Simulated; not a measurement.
## Electronic structure of LuN in real space

The calculation's input:

```
crystal:
  lattice:
    - [4.7789820083, 4.7789820083, 4.7789820083]
    - [-4.7789820083, 4.7789820083, -4.7789820083]
    - [-4.7789820083, -4.7789820083, 4.7789820083]
  atoms:
    - { symbol: Lu, position: [0.5, 0.0, 0.0] }
    - { symbol: Lu, position: [0.5, 0.75, 0.25] }
    - { symbol: Lu, position: [0.75, 0.75, 0.0] }
    - { symbol: Lu, position: [0.5, 0.5, 0.5] }
    - { symbol: Lu, position: [0.75, 0.5, 0.25] }
    - { symbol: Lu, position: [0.0, 0.5, 0.0] }
    - { symbol: Lu, position: [0.5, 0.25, 0.75] }
    - { symbol: Lu, position: [0.75, 0.25, 0.5] }
    - { symbol: Lu, position: [0.0, 0.25, 0.25] }
    - { symbol: Lu, position: [0.25, 0.25, 0.0] }
    - { symbol: Lu, position: [0.75, 0.0, 0.75] }
    - { symbol: Lu, position: [0.0, 0.0, 0.5] }
    - { symbol: Lu, position: [0.25, 0.0, 0.25] }
    - { symbol: Lu, position: [0.0, 0.75, 0.75] }
    - { symbol: Lu, position: [0.25, 0.75, 0.5] }
    - { symbol: Lu, position: [0.25, 0.5, 0.75] }
    - { symbol: "N", position: [0.5, 0.25, 0.25] }
    - { symbol: "N", position: [0.5, 0.0, 0.5] }
    - { symbol: "N", position: [0.75, 0.0, 0.25] }
    - { symbol: "N", position: [0.5, 0.75, 0.75] }
    - { symbol: "N", position: [0.75, 0.75, 0.5] }
    - { symbol: "N", position: [0.0, 0.75, 0.25] }
    - { symbol: "N", position: [0.5, 0.5, 0.0] }
    - { symbol: "N", position: [0.75, 0.5, 0.75] }
    - { symbol: "N", position: [0.0, 0.5, 0.5] }
    - { symbol: "N", position: [0.25, 0.5, 0.25] }
    - { symbol: "N", position: [0.75, 0.25, 0.0] }
    - { symbol: "N", position: [0.0, 0.25, 0.75] }
    - { symbol: "N", position: [0.25, 0.25, 0.5] }
    - { symbol: "N", position: [0.0, 0.0, 0.0] }
    - { symbol: "N", position: [0.25, 0.0, 0.75] }
    - { symbol: "N", position: [0.25, 0.75, 0.0] }
basis:
  ecutwfc: 420
  xc_grid: 2
kpoints:
  mp_grid: { grid: [2, 2, 2], shift: [0.5, 0.5, 0.5] }
hamiltonian:
  xc: pbe
  hubbard: { sites: [{ species: "N", l: p, u_eff: 6.5 }] }
scf:
  occupations: { method: gaussian, width: 0.02 }
output:
  forces: true
  stress: true
  eigenvalues: true
  write_density: true
  write_potential: true
  elf: true
  volumetric_format: npy
```

Launched as:

```sh
dft run input.yaml --threads 8 --pin off --max-ram 14336MiB --backend cpu --events-out ev --progress --plain --runs-dir out
```

Space group Fm-3m; a generated structure, not necessarily the stable one; built by placing these elements on a known structure type; Hubbard U of 6.5 eV on N p only.

These are results of DFT PBE+U, scalar-relativistic, plane waves, PAW, not measurements.

Core electrons are frozen (PAW), and the valence fields are smoothed inside the atomic spheres.

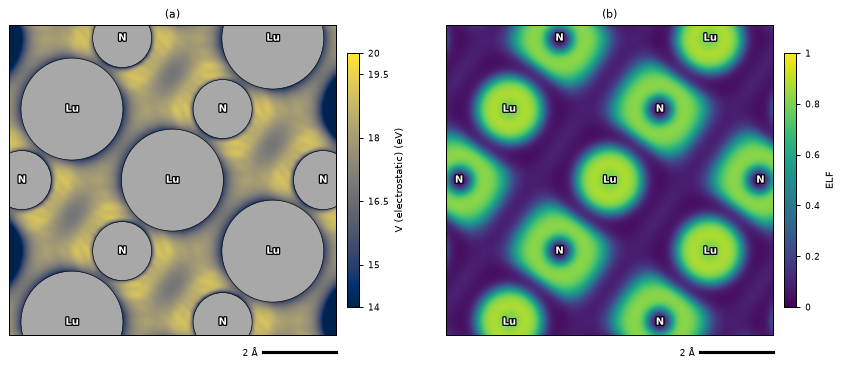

Figure 1. (a) electrostatic potential (local pseudopotential plus Hartree) felt by an electron; (b) electron localisation function on the (010) plane of the calculation cell. Grey discs cover the atomic cores in the potential map.

What does the map show?

Answer. The plane passes through Lu and N nuclei. Lu–N (2.39 Å): the ELF peaks at about 0.80 in the valence shell of N, 0.7 Å from its nucleus, and is about 0.15 at the midpoint: no shared electron pair shows on this line. The features right at Lu lie inside the PAW spheres, where the map follows smoothed inner orbitals and isn't to be read closely. Outside the cores the potential energy rises away from the atoms and is highest about 1.3 Å from the nearest atoms; its zero is arbitrary.

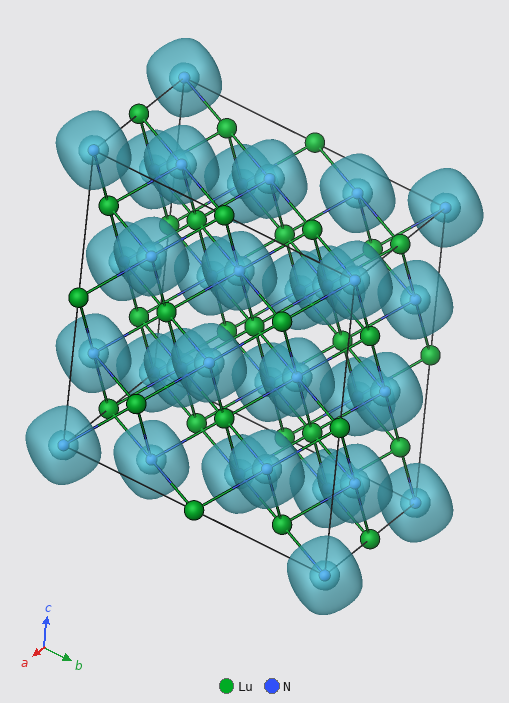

Figure 2. Isosurface of the electron localisation function at 0.65 (cyan), seen slightly off an axis. Core shells and regions of very low density are left out. Sticks mark near contacts.

Describe the localisation domains.

Answer. At this value the surface marks out 16 regions wrapped around N (the valence shell of each), counted in one cell of 32 atoms. Regions shared between cells count once.

Does the calculation make it a metal, or give it a gap?

Answer. It is gapped, with a Kohn–Sham gap of 1.3 eV on the k-point mesh (the band edges may lie off the mesh, which would make the gap smaller).

Run time: the PBE+U single point behind this (32 atoms in its input) needed 4.1 s of wall time on 8 threads of Intel Xeon 6975P-C (Granite Rapids), with a peak memory of 1.6 GiB. The host was shared, and the program was a development build.
